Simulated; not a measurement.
## Single-point calculation, with input and output: LaSb

LaSb (Cmcm, 4 atoms in the cell), computed with DFT, HSE06, plane waves, PAW (unnamed code).

The structure was built on a prototype by a generator. The run did not end well. The geometry comes from this level: r2SCAN (a point of a series of strains). It belongs to a series of runs on one base structure; here: uniaxial_x strain -1.4%.

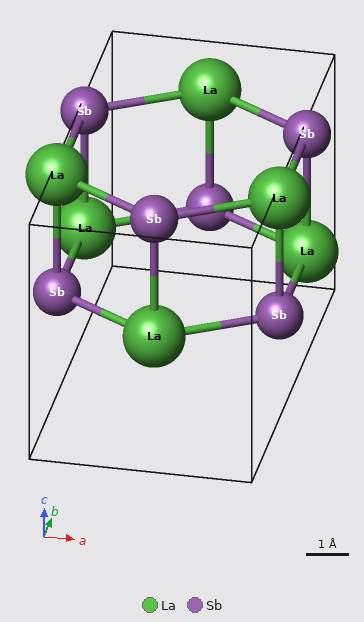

*The structure as given in the input (ball-and-stick view of the cell 2 times as large as that of the calculation, set on its symmetry axes, seen at an oblique angle). An atom can appear more than once, as a periodic image.*

Input:
```yaml
crystal:
  lattice:
    - [5.4778588297, 0.0, 0.0]
    - [-2.7389294148, 4.8108355186, 0.0]
    - [0.0, 0.0, 6.5014741792]
  atoms:
    - { symbol: La, position: [0.3344952497, 0.6689904995, -0.0625] }
    - { symbol: La, position: [0.6655047503, 0.3310095005, 0.4375] }
    - { symbol: Sb, position: [0.3344614562, 0.6689229124, 0.4375] }
    - { symbol: Sb, position: [0.6655385438, 0.3310770876, 0.9375] }
kpoints:
  mp_grid: { grid: [6, 6, 4] }
  band_path:
    path:
      - [0.0, 0.0, 0.0]
      - [0.5, 0.0, 0.0]
      - [0.3333333333, 0.3333333333, 0.0]
      - [0.0, 0.0, 0.5]
      - [0.5, 0.0, 0.5]
      - [0.3333333333, 0.3333333333, 0.5]
      - [0.338542, 0.330729, 0.0]
    npoints: 1
hamiltonian:
  xc: hse06
scf:
  occupations: { method: fermi_dirac, width: 0.02 }
  n_extra_bands: 5
output:
  forces: true
  stress: true
  eigenvalues: true
```

Hardware: 4 threads of Arm Neoverse N1, 54 GiB of memory available, shared host.

Launched with:
```bash
dft run input.yaml --threads 4 --pin off --max-ram 3686MiB --backend cpu --events-out ev --progress --plain --runs-dir out
```

Output:
```
Warning: output.stress: scf.convergence.dr2_threshold = 1e-7 eV (the SCF's general default) is looser than the 4e-10 eV advised for a printed stress (1e-10 eV for each atom of the cell: 4). What an SCF threshold leaves in a stress goes as its square root, and in the free energy as the threshold itself, and one threshold admits the most on a small cell: of the crystals measured, under no hybrid functional and no lock of the moments, on runs that ended without the residual-converged pass, on stresses that held no estimate of that error, the worst erred by over 100 MPa in a component at 1e-7 eV an atom and by under 5 at 1e-10. Set scf.convergence.dr2_threshold to 4e-10 eV or tighter. The threshold is an SCF's pass mark: one that does not reach it within its budget of iterations ends unconverged, or closes short of it on a stop that the run arms, and scf.convergence.dr2_threshold's page says what that costs each kind of run
Warning: output.stress: scf.exx.energy_threshold = 1e-6 eV is looser than the 4e-8 eV advised for a stress under a hybrid functional (1e-8 eV for each atom of the cell: 4). Every SCF of the exchange loop can meet its threshold on dr2 while the loop round them stops early: no threshold on dr2 bounds what that leaves in the stress. Set scf.exx.energy_threshold to 4e-8 eV or tighter. The threshold is the loop's pass mark: a loop that does not reach it within its budget of cycles ends unconverged, and scf.exx.energy_threshold's page has the law
scf.n_extra_bands = 5 over 26 filled bands (N_el = 52.0): the run solves 31 bands
Engine: dft, aarch64-unknown-linux-gnu
Pseudopotentials: kind: paw
Pseudopotential: La, paw, valence charge 11, recommended cutoff 420 eV (normal), La.paw
Pseudopotential: Sb, paw, valence charge 15, recommended cutoff 420 eV (normal), Sb.paw
Functional definition: HSE06
  parameter a = 0.25
  parameter omega = 0.11/bohr
  exchange = pbe_x - a*pbe_x_sr(omega) + a*exact_x_sr(omega)
  correlation = pbe_c
Crystal: 4 atoms, lattice volume = 171.334 Å³
Basis set: ecut = 420 eV, 3365 PW (Γ), exchange–correlation on 80×80×90 points (8 copies of the dense FFT grid, shifted against one another)
Bands: 31, of which v1, the nominal top of the filled ones, is band 26 counted from 1 (25 counted from 0)
Symmetry: 8 space group operations
Space group: Cmcm (ITA 63), of the structure as read, at distance tolerance 5.6e-5 Å
k-points: 39 of 144
Non-local potential: La, projectors of the file, l = 0: 3, l = 1: 2, l = 2: 2, l = 3: 3
Non-local potential: Sb, projectors of the file, l = 0: 2, l = 1: 2, l = 2: 2, l = 3: 2
PAW form: soft (Blöchl's): semilocal exchange-correlation on the pseudo side does not see the compensation charge
PAW frozen core: La, regenerated for the run's functional, and the local potential with it (the file was generated under x = pbe(κ = 0.804, μ = 0.2195149727645171), c = pbe(β = 0.06672455060314922))
PAW frozen core: Sb, regenerated for the run's functional, and the local potential with it (the file was generated under x = pbe(κ = 0.804, μ = 0.2195149727645171), c = pbe(β = 0.06672455060314922))
PAW one-centre angular grid: La, 590 points (default); XC on 64 Gauss nodes
PAW one-centre angular grid: Sb, 590 points (default); XC on 64 Gauss nodes
Initial density: superposition of atomic densities (neutral atoms: chi_scale 0, normalization atom), corrected by the library's trained network
Initial wavefunctions: pseudopotential atomic-orbital guess
Functional: x = pbe(κ = 0.804, μ = 0.2195149727645171), c = pbe(β = 0.06672455060314922), warm-up for x = pbe(κ = 0.804, μ = 0.2195149727645171) + 0.25 (exact − pbe) at short range (hse, ω = 0.20786987370883472 Å⁻¹), c = pbe(β = 0.06672455060314922); HSE06 as pw.x's `hse` composes it (authors' and Libxc's form: `xc: wpbeh`)
SCF iter   1: F=—  HF=-25473.269585 eV  |F-HF|=—  |Δ(HF+E_count)|=         —  Δρ=1.99e-3  dr2=7.89e-3  ethr=1.77e-3  ⟨swp⟩=7.4  Hψ=5845  notcnv=0
preconditioner: auto → none  [insulator: Δε(μ)=0.265 eV  Ē_g=4.615 eV  σ=0.020 eV  W_gap=0.52  n_scr=22 (ndim 8)  ℏωp=11.3 eV  f_vac=0.113  D(μ)=0.38/eV (n_scr^D=0)]
iter 2 solved again at ethr=1.30e-6 eV; its pass at ethr=1.52e-5 eV (dr2=6.78e-4 eV) is discarded
SCF iter   2: F=—  HF=-25473.273804 eV  |F-HF|=—  |Δ(HF+E_count)|=   4.22e-3  Δρ=7.63e-4  dr2=6.75e-4  ethr=1.30e-6  ⟨swp⟩=8.3  Hψ=7774  notcnv=1  defer=72
SCF iter   3: F=—  HF=-25473.274534 eV  |F-HF|=—  |Δ(HF+E_count)|=   7.29e-4  Δρ=2.98e-4  dr2=1.01e-4  ethr=1.30e-6  ⟨swp⟩=6.7  Hψ=3279  notcnv=0  defer=30
SCF iter   4: F=—  HF=-25473.274687 eV  |F-HF|=—  |Δ(HF+E_count)|=   1.53e-4  Δρ=1.19e-4  dr2=2.08e-5  ethr=1.94e-7  ⟨swp⟩=5.7  Hψ=3546  notcnv=0  defer=14
SCF iter   5: F=—  HF=-25473.274716 eV  |F-HF|=—  |Δ(HF+E_count)|=   2.96e-5  Δρ=1.64e-5  dr2=4.90e-7  ethr=4.00e-8  ⟨swp⟩=5.4  Hψ=2865  notcnv=0  defer=13
SCF iter   6: F=—  HF=-25473.274718 eV  |F-HF|=—  |Δ(HF+E_count)|=   1.92e-6  Δρ=8.24e-6  dr2=2.12e-7  ethr=9.43e-10  ⟨swp⟩=6.3  Hψ=4626  notcnv=0  defer=11
SCF iter   7: F=—  HF=-25473.274718 eV  |F-HF|=—  |Δ(HF+E_count)|=   1.21e-9  Δρ=1.43e-6  dr2=5.85e-9  ethr=4.07e-10  ⟨swp⟩=5.3  Hψ=3156  notcnv=0  defer=8
SCF iter   8: F=—  HF=-25473.274718 eV  |F-HF|=—  |Δ(HF+E_count)|=   3.69e-9  Δρ=7.25e-7  dr2=2.16e-9  ethr=1.12e-11  ⟨swp⟩=5.2  Hψ=3062  notcnv=0  defer=8
SCF iter   9: F=-25473.274718 eV  HF=-25473.274718 eV  |F-HF|=4.00e-11  |Δ(HF+E_count)|=  3.35e-10  Δρ=1.86e-7  dr2=4.04e-11  ethr=4.16e-12  ⟨swp⟩=5.3  Hψ=3150  notcnv=0  defer=7
SCF 1 converged in 9 iterations: F = -25473.274718 eV  dr2 = 4.04e-11
  greatest PAW one-centre occupation: 0.995 electrons in one spin orbital (limit 2), on the Sb atom at site 3 (counted from 0), in its partial waves of l = 2
Initial density: handed on by an earlier stage of this run
Initial wavefunctions: those handed on with the density
Functional: x = pbe(κ = 0.804, μ = 0.2195149727645171) + 0.25 (exact − pbe) at short range (hse, ω = 0.20786987370883472 Å⁻¹), c = pbe(β = 0.06672455060314922); HSE06 as pw.x's `hse` composes it (authors' and Libxc's form: `xc: wpbeh`)
Exchange kernel: α = 0.2500, screened, ω = 0.2079 Å⁻¹, Wigner–Seitz truncation, v(0) = 1046.9175 eV·Å³, q-mesh 6×6×4, nearest image of the exchange supercell L = 26.01 Å, pair-density grid 25×25×32, without the augmentation charges, whose exchange is taken in its separable form by FFT convolution over the k-point mesh (sized by the pseudopotential files, 32×36×45 at the most), smooth part of the exact exchange by density-matrix convolution
Frozen-core exchange: fock
iter 1 solved again at ethr=4.24e-5 eV; its pass at ethr=1.00e-1 eV (dr2=2.20e-2 eV) is discarded
SCF iter   1: F=—  HF=-25491.510723 eV  |F-HF|=—  |Δ(HF+E_count)|=         —  Δρ=5.70e-3  dr2=1.37e-1  ethr=4.24e-5  ⟨swp⟩=16.8  Hψ=8275  notcnv=9
eigensolver tolerance schedule calibrated: the retry pair's looser diagonalisation under-reported the residual by θ = 0.82 (0.24/decade); ethr = c·dr2/N_el runs at the constant in force after the calibration composes with the one it found (an armed cap, an earlier calibration), c = 1.7e-2
preconditioner: auto → none  [insulator: Δε(μ)=0.115 eV  Ē_g=6.446 eV  σ=0.020 eV  W_gap=0.89  n_scr=22 (ndim 8)  ℏωp=11.3 eV  f_vac=0.106  D(μ)=0.10/eV (n_scr^D=0)]
SCF iter   2: F=—  HF=-25491.458007 eV  |F-HF|=—  |Δ(HF+E_count)|=   5.27e-2  Δρ=1.61e-3  dr2=7.18e-3  ethr=4.03e-5  ⟨swp⟩=7.9  Hψ=4646  notcnv=0  defer=68
SCF iter   3: F=—  HF=-25491.488468 eV  |F-HF|=—  |Δ(HF+E_count)|=   3.05e-2  Δρ=1.32e-3  dr2=2.73e-3  ethr=1.70e-6  ⟨swp⟩=7.8  Hψ=5210  notcnv=0  defer=136
SCF iter   4: F=—  HF=-25491.487775 eV  |F-HF|=—  |Δ(HF+E_count)|=   6.93e-4  Δρ=5.93e-4  dr2=3.03e-4  ethr=8.65e-7  ⟨swp⟩=6.5  Hψ=4142  notcnv=0  defer=17
SCF iter   5: F=—  HF=-25491.487793 eV  |F-HF|=—  |Δ(HF+E_count)|=   1.76e-5  Δρ=3.74e-5  dr2=1.84e-4  ethr=8.32e-8  ⟨swp⟩=3.3  Hψ=2502  notcnv=0  defer=8
SCF iter   6: F=—  HF=-25491.489389 eV  |F-HF|=—  |Δ(HF+E_count)|=   1.60e-3  Δρ=2.24e-4  dr2=2.42e-4  ethr=1.16e-9  ⟨swp⟩=10.7  Hψ=7498  notcnv=0  defer=120
SCF iter   7: F=-25491.489303 eV  HF=-25491.489303 eV  |F-HF|=3.27e-7  |Δ(HF+E_count)|=   8.61e-5  Δρ=1.68e-5  dr2=4.27e-6  ethr=1.16e-9  ⟨swp⟩=9.2  Hψ=6396  notcnv=0  defer=22
SCF 2 stopped early in 7 iterations: F = -25491.489303 eV  dr2 = 4.27e-6
  Residual-converged pass: ⟨swp⟩=3.9  Hψ=3211  notcnv=0  max |occ|·‖R‖ = 6.5e-6 eV (tolerance 6.7e-6 eV)  dr2=4.29e-6  dr2_onsite=1.09e-7  max |Δocc| = 1.0e-8
hybrid outer 1: dexx = +3.756e-2 eV, tail = 1.18e-4 eV
Exchange kernel: α = 0.2500, screened, ω = 0.2079 Å⁻¹, Wigner–Seitz truncation, v(0) = 1046.9175 eV·Å³, q-mesh 6×6×4, nearest image of the exchange supercell L = 26.01 Å, pair-density grid 25×25×32, without the augmentation charges, whose exchange is taken in its separable form by FFT convolution over the k-point mesh (sized by the pseudopotential files, 32×36×45 at the most), smooth part of the exact exchange by density-matrix convolution
Frozen-core exchange: fock
SCF iter   1: F=—  HF=-25491.487565 eV  |F-HF|=—  |Δ(HF+E_count)|=         —  Δρ=2.93e-5  dr2=3.27e-6  ethr=1.14e-6  ⟨swp⟩=13.1  Hψ=3845  notcnv=0
preconditioner: auto → none  [insulator: Δε(μ)=0.086 eV  Ē_g=6.034 eV  σ=0.020 eV  W_gap=0.78  n_scr=22 (ndim 8)  ℏωp=11.3 eV  f_vac=0.107  D(μ)=0.18/eV (n_scr^D=0)]
SCF iter   2: F=—  HF=-25491.487570 eV  |F-HF|=—  |Δ(HF+E_count)|=   4.83e-6  Δρ=1.76e-5  dr2=1.16e-6  ethr=5.69e-9  ⟨swp⟩=7.7  Hψ=4637  notcnv=0  defer=50
SCF iter   3: F=—  HF=-25491.487570 eV  |F-HF|=—  |Δ(HF+E_count)|=   3.17e-7  Δρ=6.76e-6  dr2=1.01e-7  ethr=1.99e-9  ⟨swp⟩=4.8  Hψ=2954  notcnv=0  defer=56
SCF iter   4: F=—  HF=-25491.487570 eV  |F-HF|=—  |Δ(HF+E_count)|=   3.60e-7  Δρ=1.69e-6  dr2=4.04e-9  ethr=1.15e-10  ⟨swp⟩=6.5  Hψ=4094  notcnv=0  defer=111
SCF iter   5: F=-25491.487570 eV  HF=-25491.487570 eV  |F-HF|=5.09e-11  |Δ(HF+E_count)|=   8.67e-9  Δρ=6.44e-7  dr2=4.27e-10  ethr=6.56e-12  ⟨swp⟩=6.3  Hψ=4548  notcnv=0  defer=107
SCF 3 converged in 5 iterations: F = -25491.487570 eV  dr2 = 4.27e-10
  Residual-converged pass: ⟨swp⟩=3.9  Hψ=3755  notcnv=0  max |occ|·‖R‖ = 2.7e-7 eV (tolerance 2.7e-7 eV)  dr2=4.31e-10  dr2_onsite=4.76e-11  max |Δocc| = 1.1e-12
```

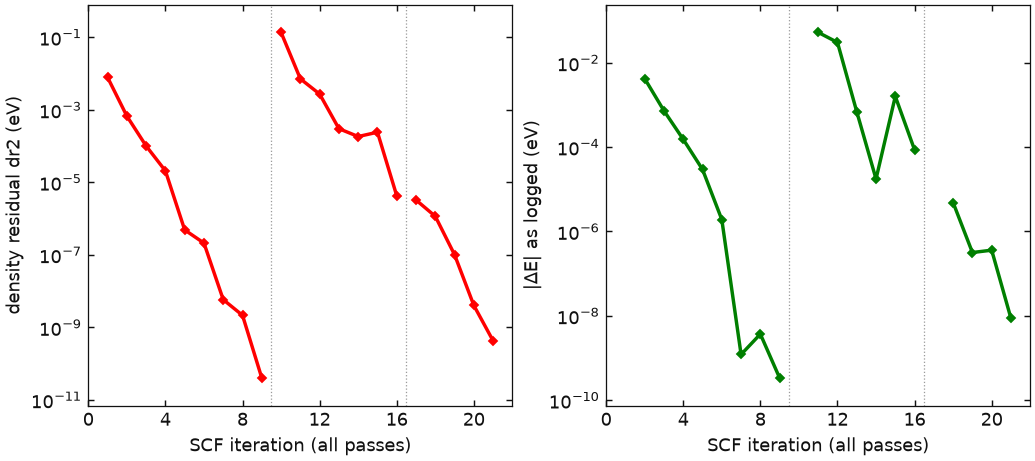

*Convergence of the self-consistent field: density residual dr2 and size of the energy change against the SCF iteration. The run starts with a semilocal functional; after that each stretch between dotted lines is one SCF of the hybrid functional between two exact rebuilds of the exchange operator by the outer loop. Early passes are stopped at a loose threshold.*

The passes take 9, 7 and 5 iterations.

```
hybrid outer 2: dexx = +2.856e-6 eV, tail = 1.71e-8 eV, Δε = 3.12e-3 eV (about 5.66e-5 eV left of the loop's levels), ΔF = 4.20e-4 eV/Å (tail 1.01e-4)
```

What the run reported:

| quantity | value |
| --- | --- |
| outcome | stopped at the time limit |
| space group (tolerance 0.01 Å) | Cmcm (63) |
| wall time | 4.1 min (CPU time 14 min) |
| peak memory | 3 GiB |

The run was cut off by its time limit, so the output is incomplete. Warnings of the run: the exchange loop's threshold is looser than advised for the stress; the SCF threshold is looser than advised for the printed stress.
